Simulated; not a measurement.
# CmCr2Ge2: geometry relaxation (part 1 of 2)

System: CmCr2Ge2 (5 atoms in the cell).
Method: DFT PBE, scalar-relativistic, plane waves, PAW, spin-polarised.

The structure was built on a prototype by a generator; it need not be a known phase. It belongs to a series of runs on one base structure; here: volume 18.268 Å³/atom. Figures and captions count atoms from 1; the log counts them from 0 in places.

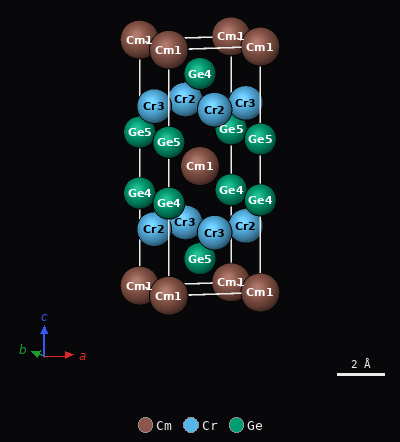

Figure 1. The input geometry (spheres-only view of the cell 2 times as large as that of the calculation, set on its symmetry axes, seen slightly off an axis; atoms are numbered from 1 in the order of the input).

Input
```yaml
crystal:
  lattice:
    - [-2.0696990006, 2.0696990006, 5.3308182672]
    - [2.0696990006, -2.0696990006, 5.3308182672]
    - [2.0696990006, 2.0696990006, -5.3308182672]
  atoms:
    - { symbol: Cm, position: [0.0, 0.0, 0.0], spin: 7.53 }
    - { symbol: Cr, position: [0.75, 0.25, 0.5], spin: -2.62 }
    - { symbol: Cr, position: [0.25, 0.75, 0.5], spin: -2.62 }
    - { symbol: Ge, position: [0.3762243849, 0.3762243849, 0.0] }
    - { symbol: Ge, position: [0.6237756151, 0.6237756151, 0.0] }
basis:
  ecutwfc: 420
  ecutrho_ratio: 4
kpoints:
  mp_grid: { grid: [6, 6, 6] }
hamiltonian:
  xc: pbe
scf:
  occupations: { method: gaussian, width: 0.05 }
output:
  forces: true
  stress: true
  eigenvalues: true
  populations: true
magnetization:
  spin_polarized: true
relax:
  f_tol: 0.04
  max_steps: 40
  cell: { stress_tol: 0.4, fix: [volume] }
```

Launched with:
```bash
dft run input.yaml --threads 8 --pin off --max-ram 12288MiB --backend cpu --events-out ev --progress --plain --runs-dir out
```

The program's output
```
basis.fft_grid_basis auto: the FFT boxes are laid along the combinations [[1, 0, 1], [0, 1, 1], [0, 0, 1]] of the cell's own vectors, 4.139, 4.139 and 6.082 Å long. The dense box has 30×30×45 points. Along the cell's own vectors, as sized, it would have 45×45×45, 2.25 times as many. Of the 16 symmetry operations that the crystal satisfies within crystal.symmetry.tolerance (time reversal apart; of a slab, those that keep its plane) the dense box along the cell's own vectors carries 16, and the one as laid loses 12 of those. basis.fft_grid_basis: typed keeps the cell's own vectors: state it where this run's energies or levels are differenced outside the engine with another run's, or held beside a run that keeps those vectors.
Cm: projections on atomic orbitals take those of the free atom [Xe 4f14 5d10] 5f7 6s2 6p6 6d1 7s2, of charge +0.00 (hamiltonian.pseudopotentials.projection_atoms); the dataset's partial waves leave at most 1.5e-4 of an orbital's norm unspanned inside its sphere
Engine: dft, aarch64-unknown-linux-gnu
Pseudopotentials: kind: paw
Pseudopotential: Cm, paw, valence charge 18, recommended cutoff 420 eV (normal), Cm.paw
Pseudopotential: Cr, paw, valence charge 14, recommended cutoff 420 eV (normal), Cr.paw
Pseudopotential: Ge, paw, valence charge 14, recommended cutoff 420 eV (normal), Ge.paw
Functional definition: PBE
  parameter kappa = 0.804
  parameter beta = 0.06672455060314922
  exchange = pbe_x(kappa = kappa, mu = beta*pi^2/3)
  correlation = pbe_c(beta = beta)
Crystal: 5 atoms, lattice volume = 91.342 Å³
Basis set: ecut = 420 eV, 1765 PW (Γ), FFT grids on a1+a3, a2+a3, a3, exchange–correlation on 60×60×90 points (8 copies of the dense FFT grid, shifted against one another)
Bands: 53, of which v1, the nominal top of the filled ones, is band 37 counted from 1 (36 counted from 0)
Symmetry: 16 space group operations
Space group: I4/mmm (ITA 139), of the structure as read, at distance tolerance 4.5e-5 Å
Magnetic group: BNS 139.531 (UNI 1191), of the structure as read, at distance tolerance 4.5e-5 Å
k-points: 30 of 216
Non-local potential: Cm, projectors of the file, l = 0: 3, l = 1: 2, l = 2: 2, l = 3: 3
Non-local potential: Cr, projectors of the file, l = 0: 3, l = 1: 2, l = 2: 3, l = 3: 1
Non-local potential: Ge, projectors of the file, l = 0: 2, l = 1: 2, l = 2: 3, l = 3: 1
PAW form: soft (Blöchl's): semilocal exchange-correlation on the pseudo side does not see the compensation charge
PAW one-centre angular grid: Cm, 590 points (default); XC on 64 Gauss nodes
PAW one-centre angular grid: Cr, 590 points (default); XC on 64 Gauss nodes
PAW one-centre angular grid: Ge, 590 points (default); XC on 64 Gauss nodes
Initial density: superposition of atomic densities (chi_scale 0.1, normalization cell, long waves kept (reshape's long-wave potential 0.01 eV rms))
Starting moments: Σ|m| = 12.77 μB on 3 of 5 sites
Initial wavefunctions: pseudopotential atomic-orbital guess
Functional: x = pbe(κ = 0.804, μ = 0.2195149727645171), c = pbe(β = 0.06672455060314922)
SCF iter   1: F=—  HF=-31544.252485 eV  |F-HF|=—  |Δ(HF+E_count)|=         —  Δρ=9.64e-2 (↑5.52e-2 ↓9.64e-2)  dr2=2.48e1  dr2_m=4.27e-1  M=2.911 μB ∫|m|=11.441 μB  β_m=0.30  ethr=3.10e-3  ⟨swp⟩=4.3  Hψ=9589  notcnv=0  defer=51
Mixer restart at iter 1: flushing history
preconditioner: auto → Kerker (q_TF=auto, 2.634 Å⁻¹)  [metal: Δε(μ)=0.014 eV  Ē_g=15.218 eV  σ=0.050 eV  W_gap=0.16  n_scr=32 (ndim 8)  ℏωp=29.1 eV  f_vac=0.000  D(μ)=4.93/eV (n_scr^D=36)]
spin=Collinear: Kerker preconditioning applied to the charge; magnetization (m = ρ↑ − ρ↓) channel mixes plain (no charge-response kernel on spin).
SCF iter   2: F=—  HF=-31541.691935 eV  |F-HF|=—  |Δ(HF+E_count)|=    2.56e0  Δρ=3.61e-2 (↑3.03e-2 ↓3.61e-2)  dr2=5.52e0  dr2_m=3.95e-2  M=2.695 μB ∫|m|=11.624 μB  β_m=0.40  ethr=3.10e-3  ⟨swp⟩=3.0  Hψ=6692  notcnv=0  defer=444
SCF iter   3: F=—  HF=-31540.653144 eV  |F-HF|=—  |Δ(HF+E_count)|=    1.04e0  Δρ=1.43e-2 (↑1.20e-2 ↓1.43e-2)  dr2=2.77e-1  dr2_m=4.35e-2  M=2.602 μB ∫|m|=11.780 μB  β_m=0.70  ethr=3.10e-3  ⟨swp⟩=2.3  Hψ=4580  notcnv=0  defer=445
SCF iter   4: F=—  HF=-31540.765289 eV  |F-HF|=—  |Δ(HF+E_count)|=         —  Δρ=1.11e-2 (↑4.92e-3 ↓1.11e-2)  dr2=9.15e-2  dr2_m=4.83e-2  M=2.364 μB ∫|m|=12.124 μB  β_m=0.70  ethr=3.75e-4  ⟨swp⟩=2.6  Hψ=6228  notcnv=0  defer=447
Mixer restart at iter 4: flushing history
SCF iter   5: F=—  HF=-31540.802877 eV  |F-HF|=—  |Δ(HF+E_count)|=         —  Δρ=5.77e-3 (↑2.65e-3 ↓5.77e-3)  dr2=4.87e-2  dr2_m=1.32e-2  M=2.305 μB ∫|m|=12.223 μB  β_m=0.70  ethr=1.24e-4  ⟨swp⟩=2.2  Hψ=4430  notcnv=0  defer=447
Mixer restart at iter 5: flushing history
SCF iter   6: F=—  HF=-31540.800780 eV  |F-HF|=—  |Δ(HF+E_count)|=   2.10e-3  Δρ=2.81e-3 (↑1.75e-3 ↓2.81e-3)  dr2=1.63e-2  dr2_m=3.67e-3  M=2.274 μB ∫|m|=12.284 μB  β_m=0.85  ethr=6.57e-5  ⟨swp⟩=1.9  Hψ=3667  notcnv=0  defer=444
SCF iter   7: F=—  HF=-31540.797747 eV  |F-HF|=—  |Δ(HF+E_count)|=   3.03e-3  Δρ=1.06e-3 (↑1.06e-3 ↓5.28e-4)  dr2=1.30e-3  dr2_m=2.48e-4  M=2.220 μB ∫|m|=12.363 μB  β_m=0.78  ethr=2.20e-5  ⟨swp⟩=2.0  Hψ=5487  notcnv=0  defer=443
SCF iter   8: F=—  HF=-31540.797820 eV  |F-HF|=—  |Δ(HF+E_count)|=   7.37e-5  Δρ=7.45e-4 (↑7.45e-4 ↓3.52e-4)  dr2=4.45e-4  dr2_m=2.12e-4  M=2.206 μB ∫|m|=12.377 μB  β_m=0.89  ethr=1.75e-6  ⟨swp⟩=2.0  Hψ=4963  notcnv=0  defer=440
SCF iter   9: F=—  HF=-31540.798113 eV  |F-HF|=—  |Δ(HF+E_count)|=   2.93e-4  Δρ=4.08e-4 (↑4.08e-4 ↓3.10e-4)  dr2=1.96e-4  dr2_m=9.02e-5  M=2.194 μB ∫|m|=12.385 μB  β_m=0.94  ethr=6.01e-7  ⟨swp⟩=2.0  Hψ=4862  notcnv=0  defer=440
SCF iter  10: F=—  HF=-31540.798154 eV  |F-HF|=—  |Δ(HF+E_count)|=   4.08e-5  Δρ=3.60e-4 (↑1.58e-4 ↓3.60e-4)  dr2=3.72e-5  dr2_m=5.04e-5  M=2.184 μB ∫|m|=12.395 μB  β_m=0.80  ethr=2.65e-7  ⟨swp⟩=2.0  Hψ=3910  notcnv=0  defer=440
SCF iter  11: F=—  HF=-31540.798133 eV  |F-HF|=—  |Δ(HF+E_count)|=   2.06e-5  Δρ=1.16e-4 (↑3.08e-5 ↓1.16e-4)  dr2=2.44e-5  dr2_m=2.30e-6  M=2.186 μB ∫|m|=12.393 μB  β_m=0.81  ethr=5.03e-8  ⟨swp⟩=2.0  Hψ=5418  notcnv=0  defer=440
SCF iter  12: F=—  HF=-31540.798134 eV  |F-HF|=—  |Δ(HF+E_count)|=   1.17e-6  Δρ=2.30e-5 (↑1.28e-5 ↓2.30e-5)  dr2=1.35e-6  dr2_m=5.46e-8  M=2.185 μB ∫|m|=12.394 μB  β_m=0.91  ethr=3.29e-8  ⟨swp⟩=2.4  Hψ=4241  notcnv=0  defer=440
SCF iter  13: F=—  HF=-31540.798135 eV  |F-HF|=—  |Δ(HF+E_count)|=   1.30e-7  Δρ=2.97e-6 (↑2.47e-6 ↓2.97e-6)  dr2=1.87e-8  dr2_m=1.72e-9  M=2.184 μB ∫|m|=12.394 μB  β_m=0.95  ethr=1.83e-9  ⟨swp⟩=2.1  Hψ=3883  notcnv=0  defer=440
SCF iter  14: F=-31540.798135 eV  HF=-31540.798135 eV  |F-HF|=4.34e-9  |Δ(HF+E_count)|=   1.15e-8  Δρ=1.23e-6 (↑1.11e-6 ↓1.23e-6)  dr2=5.95e-9  dr2_m=1.08e-10  M=2.184 μB ∫|m|=12.394 μB  ethr=2.53e-11  ⟨swp⟩=7.5  Hψ=12867  notcnv=0
SCF 1 converged in 14 iterations: F = -31540.798135 eV  dr2 = 5.95e-9
  greatest PAW one-centre occupation: 1.000 electrons in one spin orbital (limit 2), on the Cr atom at site 2 (counted from 0), in its partial waves of l = 0
relax step   1: F+E_penalty+E_count = -31540.79813456 eV  Δ(F+E_penalty+E_count) = +0.000e0 eV  max|allowed force component| = 1.426e-1 eV/Å  Δτ_max = 0.0000 Å  P = +0.216 GPa  Ω = 91.342 Å³  fix = [volume]  reactions: volume +0.216 GPa  (14 SCF iters, dr2 threshold 1.00e-7 eV, accepted)
Initial density: handed on by an earlier stage of this run
Starting moments: Σ|m| = 12.77 μB on 3 of 5 sites; this step starts from the density that it was given
Initial wavefunctions: those handed on with the density
iter 1 solved again at ethr=3.84e-7 eV; its pass at ethr=3.10e-3 eV (dr2=2.84e-4 eV) is discarded
SCF iter   1: F=—  HF=-31540.799893 eV  |F-HF|=—  |Δ(HF+E_count)|=         —  Δρ=8.00e-4 (↑6.30e-4 ↓8.00e-4)  dr2=2.78e-4  dr2_m=3.82e-4  M=2.158 μB ∫|m|=12.427 μB  β_m=0.65  ethr=3.84e-7  ⟨swp⟩=2.0  Hψ=11826  notcnv=0
preconditioner: auto → Kerker (q_TF=auto, 2.634 Å⁻¹)  [metal: Δε(μ)=0.019 eV  Ē_g=15.330 eV  σ=0.050 eV  W_gap=0.20  n_scr=32 (ndim 8)  ℏωp=29.1 eV  f_vac=0.000  D(μ)=4.74/eV (n_scr^D=36)]
spin=Collinear: Kerker preconditioning applied to the charge; magnetization (m = ρ↑ − ρ↓) channel mixes plain (no charge-response kernel on spin).
SCF iter   2: F=—  HF=-31540.799841 eV  |F-HF|=—  |Δ(HF+E_count)|=   5.24e-5  Δρ=2.74e-4 (↑2.74e-4 ↓1.34e-4)  dr2=1.84e-4  dr2_m=2.16e-5  M=2.162 μB ∫|m|=12.425 μB  β_m=0.57  ethr=3.76e-7  ⟨swp⟩=2.0  Hψ=3701  notcnv=0
SCF iter   3: F=—  HF=-31540.799904 eV  |F-HF|=—  |Δ(HF+E_count)|=   6.27e-5  Δρ=1.63e-4 (↑1.63e-4 ↓1.01e-4)  dr2=1.20e-4  dr2_m=9.04e-6  M=2.160 μB ∫|m|=12.428 μB  β_m=0.79  ethr=2.49e-7  ⟨swp⟩=1.9  Hψ=3527  notcnv=0
SCF iter   4: F=—  HF=-31540.799908 eV  |F-HF|=—  |Δ(HF+E_count)|=   4.65e-6  Δρ=1.31e-4 (↑3.37e-5 ↓1.31e-4)  dr2=4.70e-5  dr2_m=3.79e-6  M=2.160 μB ∫|m|=12.428 μB  β_m=0.89  ethr=1.62e-7  ⟨swp⟩=2.0  Hψ=3850  notcnv=0
SCF iter   5: F=—  HF=-31540.799881 eV  |F-HF|=—  |Δ(HF+E_count)|=   2.72e-5  Δρ=7.74e-5 (↑4.07e-5 ↓7.74e-5)  dr2=1.24e-5  dr2_m=4.57e-7  M=2.159 μB ∫|m|=12.430 μB  β_m=0.81  ethr=6.36e-8  ⟨swp⟩=2.0  Hψ=5228  notcnv=0
SCF iter   6: F=—  HF=-31540.799894 eV  |F-HF|=—  |Δ(HF+E_count)|=   1.29e-5  Δρ=5.67e-5 (↑2.38e-5 ↓5.67e-5)  dr2=6.95e-6  dr2_m=2.75e-7  M=2.159 μB ∫|m|=12.429 μB  β_m=0.90  ethr=1.68e-8  ⟨swp⟩=2.0  Hψ=4868  notcnv=0
SCF iter   7: F=—  HF=-31540.799901 eV  |F-HF|=—  |Δ(HF+E_count)|=   6.69e-6  Δρ=1.03e-5 (↑9.80e-6 ↓1.03e-5)  dr2=3.14e-7  dr2_m=3.88e-8  M=2.160 μB ∫|m|=12.428 μB  β_m=0.95  ethr=9.39e-9  ⟨swp⟩=2.0  Hψ=5248  notcnv=0
SCF iter   8: F=—  HF=-31540.799901 eV  |F-HF|=—  |Δ(HF+E_count)|=   3.21e-7  Δρ=4.63e-6 (↑4.63e-6 ↓3.41e-6)  dr2=7.29e-8  dr2_m=6.23e-9  M=2.161 μB ∫|m|=12.428 μB  β_m=0.98  ethr=4.25e-10  ⟨swp⟩=2.0  Hψ=4913  notcnv=0
SCF iter   9: F=-31540.799901 eV  HF=-31540.799901 eV  |F-HF|=1.58e-7  |Δ(HF+E_count)|=   5.82e-8  Δρ=6.58e-6 (↑3.43e-6 ↓6.58e-6)  dr2=1.68e-7  dr2_m=2.97e-9  M=2.161 μB ∫|m|=12.428 μB  ethr=9.85e-11  ⟨swp⟩=1.7  Hψ=9019  notcnv=0
SCF 2 converged in 9 iterations: F = -31540.799901 eV  dr2 = 1.68e-7
relax step   2: F+E_penalty+E_count = -31540.79990084 eV  Δ(F+E_penalty+E_count) = -1.766e-3 eV  max|allowed force component| = 4.978e-2 eV/Å  Δτ_max = 0.0090 Å  P = +0.115 GPa  Ω = 91.342 Å³  energy of the carried Pulay correction = -2.048e-17 eV  fix = [volume]  reactions: volume +0.115 GPa  (9 SCF iters, dr2 threshold 5.00e-7 eV, accepted)
iter 1 solved again at ethr=1.62e-7 eV; its pass at ethr=3.10e-3 eV (dr2=1.20e-4 eV) is discarded
SCF iter   1: F=—  HF=-31540.800169 eV  |F-HF|=—  |Δ(HF+E_count)|=         —  Δρ=3.88e-4 (↑3.19e-4 ↓3.88e-4)  dr2=1.13e-4  dr2_m=8.55e-5  M=2.152 μB ∫|m|=12.444 μB  β_m=0.65  ethr=1.62e-7  ⟨swp⟩=2.0  Hψ=11996  notcnv=0
preconditioner: auto → Kerker (q_TF=auto, 2.634 Å⁻¹)  [metal: Δε(μ)=0.015 eV  Ē_g=15.323 eV  σ=0.050 eV  W_gap=0.16  n_scr=32 (ndim 8)  ℏωp=29.1 eV  f_vac=0.000  D(μ)=4.65/eV (n_scr^D=32)]
spin=Collinear: Kerker preconditioning applied to the charge; magnetization (m = ρ↑ − ρ↓) channel mixes plain (no charge-response kernel on spin).
SCF iter   2: F=—  HF=-31540.800181 eV  |F-HF|=—  |Δ(HF+E_count)|=   1.15e-5  Δρ=1.36e-4 (↑1.36e-4 ↓1.04e-4)  dr2=8.13e-5  dr2_m=4.51e-6  M=2.155 μB ∫|m|=12.441 μB  β_m=0.55  ethr=1.52e-7  ⟨swp⟩=2.0  Hψ=3574  notcnv=0
SCF iter   3: F=—  HF=-31540.800201 eV  |F-HF|=—  |Δ(HF+E_count)|=   2.07e-5  Δρ=9.00e-5 (↑9.00e-5 ↓6.28e-5)  dr2=5.31e-5  dr2_m=1.86e-6  M=2.155 μB ∫|m|=12.442 μB  β_m=0.78  ethr=1.10e-7  ⟨swp⟩=1.9  Hψ=3435  notcnv=0
SCF iter   4: F=—  HF=-31540.800204 eV  |F-HF|=—  |Δ(HF+E_count)|=   2.52e-6  Δρ=7.85e-5 (↑2.13e-5 ↓7.85e-5)  dr2=1.65e-5  dr2_m=1.38e-6  M=2.156 μB ∫|m|=12.441 μB  β_m=0.84  ethr=7.18e-8  ⟨swp⟩=2.0  Hψ=3904  notcnv=0
SCF iter   5: F=—  HF=-31540.800196 eV  |F-HF|=—  |Δ(HF+E_count)|=   8.40e-6  Δρ=5.18e-5 (↑1.73e-5 ↓5.18e-5)  dr2=3.54e-6  dr2_m=3.87e-7  M=2.156 μB ∫|m|=12.442 μB  β_m=0.81  ethr=2.23e-8  ⟨swp⟩=2.0  Hψ=5172  notcnv=0
SCF iter   6: F=—  HF=-31540.800200 eV  |F-HF|=—  |Δ(HF+E_count)|=   4.10e-6  Δρ=3.66e-5 (↑1.11e-5 ↓3.66e-5)  dr2=2.37e-6  dr2_m=1.61e-7  M=2.156 μB ∫|m|=12.442 μB  β_m=0.91  ethr=4.79e-9  ⟨swp⟩=2.0  Hψ=4869  notcnv=0
SCF iter   7: F=—  HF=-31540.800202 eV  |F-HF|=—  |Δ(HF+E_count)|=   1.98e-6  Δρ=7.77e-6 (↑7.77e-6 ↓7.39e-6)  dr2=2.76e-7  dr2_m=1.40e-8  M=2.156 μB ∫|m|=12.441 μB  β_m=0.95  ethr=3.20e-9  ⟨swp⟩=2.0  Hψ=5236  notcnv=0
SCF iter   8: F=—  HF=-31540.800202 eV  |F-HF|=—  |Δ(HF+E_count)|=   2.58e-7  Δρ=2.76e-6 (↑2.76e-6 ↓2.70e-6)  dr2=9.99e-9  dr2_m=5.29e-9  M=2.156 μB ∫|m|=12.441 μB  β_m=0.98  ethr=3.73e-10  ⟨swp⟩=2.0  Hψ=5007  notcnv=0
SCF iter   9: F=-31540.800202 eV  HF=-31540.800202 eV  |F-HF|=3.58e-8  |Δ(HF+E_count)|=   5.14e-9  Δρ=3.24e-6 (↑1.58e-6 ↓3.24e-6)  dr2=3.76e-8  dr2_m=6.70e-10  M=2.156 μB ∫|m|=12.441 μB  ethr=1.35e-11  ⟨swp⟩=1.1  Hψ=8722  notcnv=0
the search or the solves at the SCF's close seem to have found levels that the self-consistency loop had missed (the run counts 1). By its estimate they hold under 1e-12 electrons; where the run keeps them, the occupations were computed again with them
SCF 3 converged in 9 iterations: F = -31540.800202 eV  dr2 = 3.76e-8
relax step   3: F+E_penalty+E_count = -31540.80020193 eV  Δ(F+E_penalty+E_count) = -3.011e-4 eV  max|allowed force component| = 5.232e-3 eV/Å  Δτ_max = 0.0056 Å  P = +0.038 GPa  Ω = 91.342 Å³  energy of the carried Pulay correction = -3.413e-17 eV  fix = [volume]  reactions: volume +0.038 GPa  (9 SCF iters, dr2 threshold 1.55e-7 eV, accepted)
Initial wavefunctions: pseudopotential atomic-orbital guess (no wavefunctions were taken with the density)
iter 1 solved again at ethr=1.80e-8 eV; its pass at ethr=3.10e-3 eV (dr2=1.33e-5 eV) is discarded
SCF iter   1: F=—  HF=-31540.799852 eV  |F-HF|=—  |Δ(HF+E_count)|=         —  Δρ=1.43e-4 (↑1.38e-4 ↓1.43e-4)  dr2=1.48e-6  dr2_m=5.76e-8  M=2.157 μB ∫|m|=12.441 μB  β_m=0.65  ethr=1.80e-8  ⟨swp⟩=3.7  Hψ=18731  notcnv=0
preconditioner: auto → Kerker (q_TF=auto, 2.634 Å⁻¹)  [metal: Δε(μ)=0.015 eV  Ē_g=15.324 eV  σ=0.050 eV  W_gap=0.16  n_scr=32 (ndim 8)  ℏωp=29.1 eV  f_vac=0.000  D(μ)=4.70/eV (n_scr^D=36)]
spin=Collinear: Kerker preconditioning applied to the charge; magnetization (m = ρ↑ − ρ↓) channel mixes plain (no charge-response kernel on spin).
SCF iter   2: F=—  HF=-31540.800148 eV  |F-HF|=—  |Δ(HF+E_count)|=   2.96e-4  Δρ=5.16e-5 (↑4.96e-5 ↓5.16e-5)  dr2=1.93e-7  dr2_m=7.52e-9  M=2.157 μB ∫|m|=12.441 μB  β_m=0.65  ethr=2.00e-9  ⟨swp⟩=1.4  Hψ=3218  notcnv=0
SCF iter   3: F=—  HF=-31540.800193 eV  |F-HF|=—  |Δ(HF+E_count)|=   4.54e-5  Δρ=4.99e-7 (↑4.99e-7 ↓4.53e-7)  dr2=7.51e-10  dr2_m=3.70e-11  M=2.157 μB ∫|m|=12.441 μB  β_m=0.66  ethr=2.61e-10  ⟨swp⟩=1.9  Hψ=3660  notcnv=0
SCF iter   4: F=-31540.800193 eV  HF=-31540.800193 eV  |F-HF|=4.15e-10  |Δ(HF+E_count)|=  4.80e-10  Δρ=3.03e-7 (↑2.18e-7 ↓3.03e-7)  dr2=5.02e-10  dr2_m=1.39e-11  M=2.157 μB ∫|m|=12.441 μB  ethr=1.01e-12  ⟨swp⟩=1.9  Hψ=9054  notcnv=0
SCF 4 converged in 4 iterations: F = -31540.800193 eV  dr2 = 5.02e-10
relax step   4: F+E_penalty+E_count = -31540.80019287 eV  Δ(F+E_penalty+E_count) = +9.058e-6 eV  max|allowed force component| = 5.319e-3 eV/Å  Δτ_max = 0.0000 Å  P = +0.037 GPa  Ω = 91.342 Å³  fix = [volume]  reactions: volume +0.037 GPa  stress off target by 9.60e-3 GPa on what of the cell is left free  SCF on the basis re-selected at this cell (its energy is not comparable with the rows above)  (4 SCF iters)
```

Time and hardware: the PBE fixed-volume relaxation behind this (5 atoms in its input) needed 22 s of wall time on 8 threads of Arm Neoverse N1, with a peak memory of 0.75 GiB. The host was shared, and the program was a development build.
